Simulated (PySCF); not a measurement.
**C4H8N2Si: density, localisation and related maps**

```yaml
atoms:
  - { symbol: N, position_ang: [2.3549, 0.9584, 0.1497] }
  - { symbol: Si, position_ang: [1.6247, -0.5686, -0.1423] }
  - { symbol: N, position_ang: [-0.0913, -0.2586, -0.0304] }
  - { symbol: C, position_ang: [-1.0528, -1.1632, 0.3273] }
  - { symbol: C, position_ang: [-2.2827, -0.5901, 0.2198] }
  - { symbol: C, position_ang: [-2.0775, 0.7348, -0.2330] }
  - { symbol: C, position_ang: [-0.7338, 0.8984, -0.3774] }
  - { symbol: H, position_ang: [2.0319, 1.5214, 0.9209] }
  - { symbol: H, position_ang: [3.3512, 1.0504, 0.0453] }
  - { symbol: H, position_ang: [1.8781, -1.6430, 0.8244] }
  - { symbol: H, position_ang: [2.0060, -0.9476, -1.5026] }
  - { symbol: H, position_ang: [-0.7778, -2.1529, 0.6353] }
  - { symbol: H, position_ang: [-3.2272, -1.0494, 0.4390] }
  - { symbol: H, position_ang: [-2.8377, 1.4673, -0.4242] }
  - { symbol: H, position_ang: [-0.1705, 1.7506, -0.7010] }
```

Geometry: GFN2-xTB.

The calculation used PySCF 2.14.0, PBE0/pcSseg-1, SCF density, gas phase, non-relativistic.

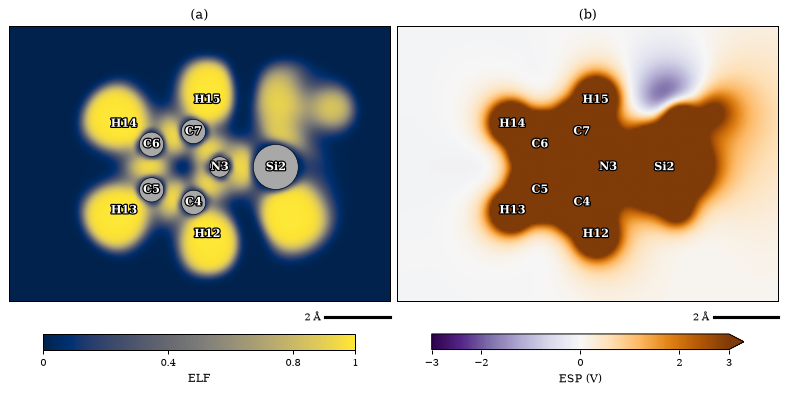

Figure 1. (a) electron localisation function; (b) electrostatic potential on the plane of atoms C5, C4 and H12. Grey discs cover the atomic cores in the ELF map.

> Read the bonding off the picture.

- The plane passes through Si, N, C and H nuclei.
- C–C (1.36 Å): the ELF peaks at about 0.95 between the atoms, as expected for localised, covalent bonding.
- C–N (1.37 Å): the ELF peaks at about 0.90 between the atoms (a covalent bond).
- Si–N (1.75 Å): the ELF peaks at about 0.95 between the atoms (a shared but strongly polarised pair).
- C–C (1.42 Å): the ELF peaks at about 0.95 between the atoms: localised, covalent bonding.
- C–H (1.07 Å): the ELF climbs to about 1 towards the hydrogen, as it does in any bond to H; a covalent bond by its length.
- The ELF also peaks beside N1, away from the bonds: lone-pair regions.
- In this plane, outside the dense part of the molecule, the potential is most negative (−1.8 V) near N1, which lies off the plane.

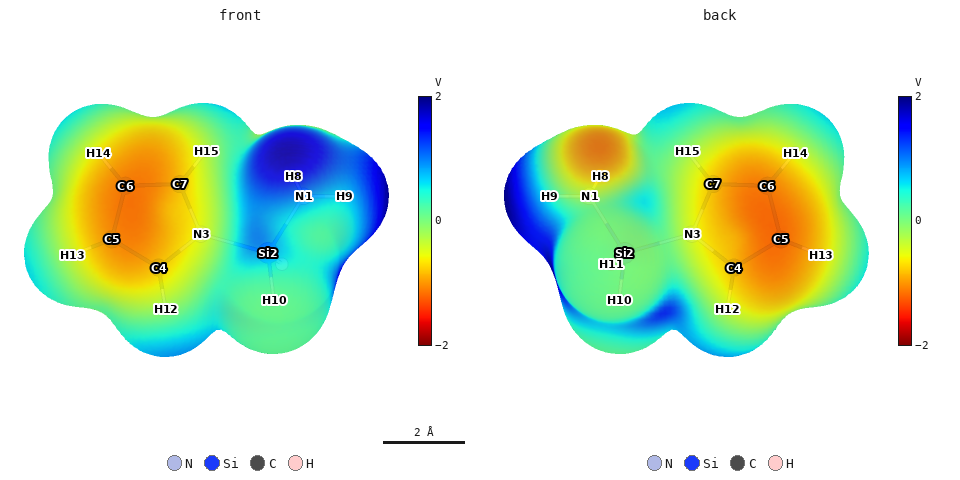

Figure 2. The molecular electrostatic potential painted on the density surface at 0.002 e/bohr³, seen from the front and from behind; red is negative and blue positive.

> Which sites attract a positive test charge, and which a negative one?

A positive charge is drawn to the negative regions and a negative charge to the positive ones. The most negative region (about −1.2 V) lies over the π face of C5 and C6, the most positive (about +1.9 V) over Si2 and H9.

Cost: a run of the PBE0/pcSseg-1 NMR shielding calculation behind this (15 atoms in its input) took 20 s of wall time on one thread of AMD EPYC 9R14, with a peak memory of 0.74 GiB. The host was shared with other jobs.
